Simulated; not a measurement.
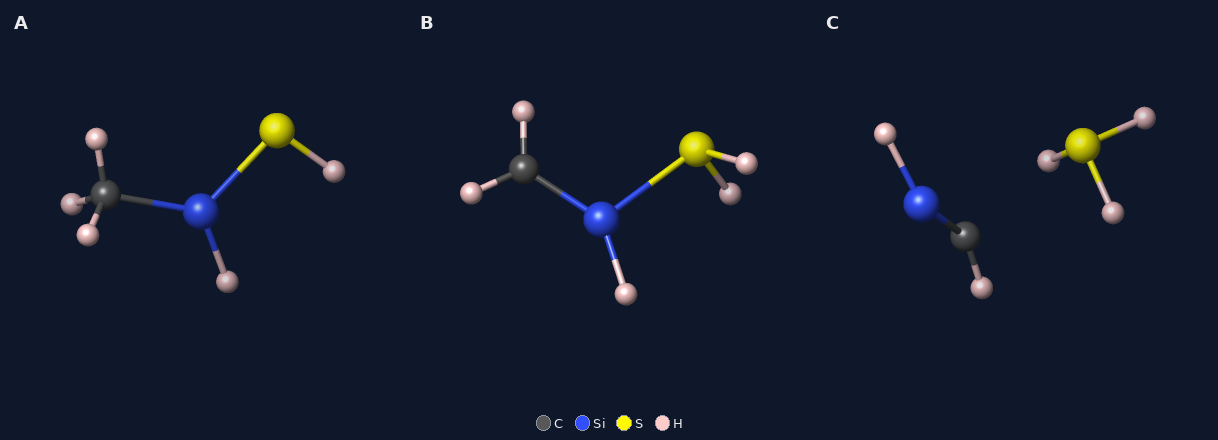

3 stationary structures of one formula. Charge +1, singlet. Geometries: PBE-D4/def2-SVP. Electronic energies: PBE-D4/def2-SVP, without zero-point energy. No frequency run is at hand to confirm each as a minimum. Each is one conformer, not always the lowest.

Rank them by energy, lowest first.

A is lowest (Cs); B lies 2.058 eV above it, C lies 5.272 eV above it (C1).

Time and hardware: 3 timed runs behind this (inputs of 8 atoms) took 14 to 30 s of wall time each, on 2 threads of Arm Neoverse V1. The hosts were shared, and the program was a development build.
